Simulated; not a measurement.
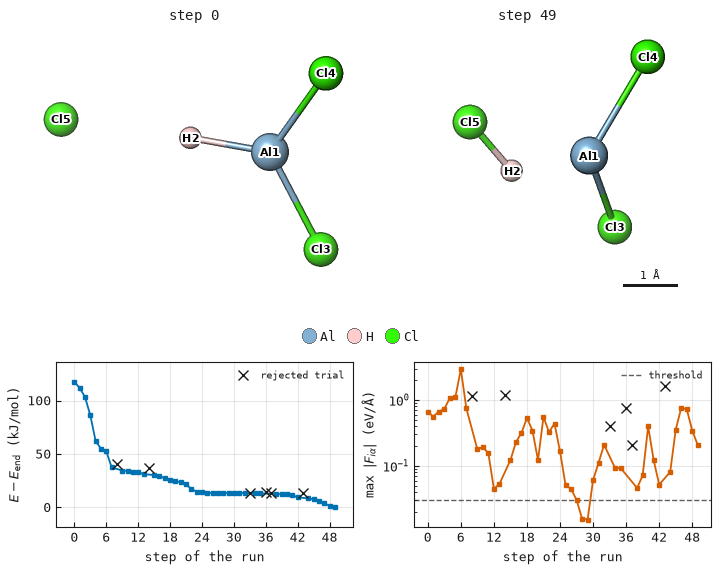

First and last geometry of a relaxation of AlHCl₃ (multiplicity 2), with the history of the run. The picture is a ball-and-stick view, seen at a tilt.

The run was meant to prepare an end point of a later path (reaction) calculation, from a guessed geometry; whether the relaxed structure still is that end point isn't judged here.

Computed with an electronic-structure code, UKS PBE-D4/def2-SVP. (collinear spin; force threshold 0.03 eV/Å; at most 50 steps)

### Did the run converge, and what did it change?

The relaxation stopped without meeting its thresholds, so the last structure isn't shown to be converged. It used up its limit of 50 steps. The energy falls by 117.5 kJ/mol in 43 accepted moves (49 points after the start). Largest force component: 0.66 eV/Å at the start, 0.21 eV/Å at the end. The line search rejected the trial steps at points 8, 14, 33, 36, 37, 43 of the run, counted from 0. The forces were under the threshold at step 28 (counted from 0), but the run went on from there. The largest move after the best rigid fit is that of Cl5, 1.53 Å. By element the largest moves are Cl 1.53 Å, H 1.05 Å, Al 0.86 Å. Among the contacts that change: Al1–Cl5 4.128 → 2.751 Å, H2–Cl5 2.560 → 1.330 Å, Al1–H2 1.570 → 2.567 Å, Al1–Cl3 2.101 → 2.179 Å. New bonds form, among them: H2–Cl5 (2.56 → 1.33 Å). Bonds break, among them: Al1–H2 (1.57 → 2.57 Å). Among the angles between lasting bonds that change: Cl3–Al1–Cl4 119.7° → 115.8°. The run took 98 s on 2 threads of Arm Neoverse V1, on a shared host, peak memory 0.16 GiB.

Limits of the set-up: the start holds two separate molecules, 2.6 Å apart at their closest, whose relative position is a soft coordinate.
